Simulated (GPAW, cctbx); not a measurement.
# How the k-point mesh changes the density of GaCuSe₂

GaCuSe₂, tetragonal, space group I4̄2d (No. 122), with a = 5.707 Å and c = 11.260 Å. Three structure factors of the conventional cell, by PBE in GPAW, with meshes from 2 × 2 × 2 to 4 × 4 × 4 at a cutoff of 450 eV. The cell and the atoms were relaxed with PBE first.

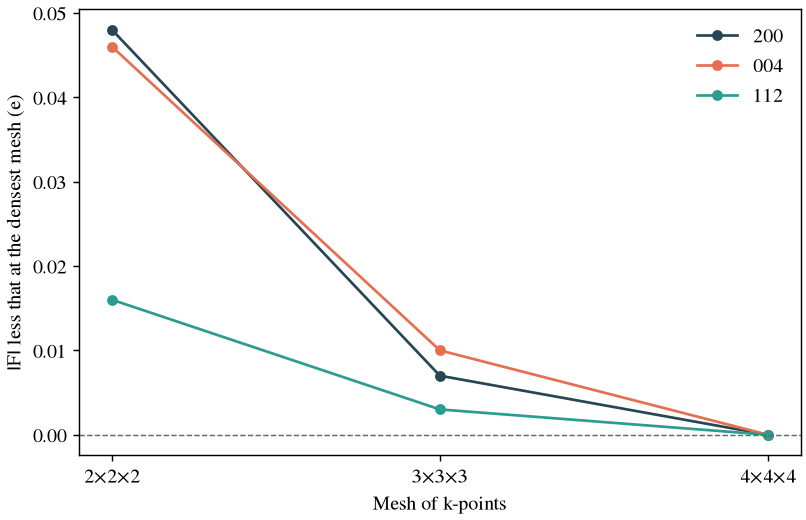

At 2 × 2 × 2 the worst of the three is off by 0.048 e from the last run. From 3 × 3 × 3 on, all three stay within 0.02 e of it. Bonding changes these structure factors by 1.01, 0.96 and 0.61 e, so even the coarsest run gives the change well.

Unless a measurement is named, the values are calculated.

What the underlying runs cost (GaCuSe2), on shared hosts:

| program | run | level | atoms | k-mesh | cutoff | hardware | runs | wall time |
| --- | --- | --- | --- | --- | --- | --- | --- | --- |
| GPAW | SCF and density | PBE | 8 | 4×4×4 | 450 eV | 4 MPI ranks of Intel Xeon Platinum 8488C (Sapphire Rapids) | 1 | 20 s |
| cctbx | structure factors | – | – | – | – | 1 thread of Intel Xeon Platinum 8488C (Sapphire Rapids) | 3 | 0.24 to 0.27 s each |
| GPAW | SCF and density | PBE | 8 | 2×2×2 | 450 eV | 4 MPI ranks of Intel Xeon Platinum 8488C (Sapphire Rapids) | 1 | 12 s |
| GPAW | SCF and density | PBE | 8 | 3×3×3 | 450 eV | 4 MPI ranks of Intel Xeon Platinum 8488C (Sapphire Rapids) | 1 | 12 s |

Each time is that of one step. Some steps read the files of earlier runs, which need not all be listed here.
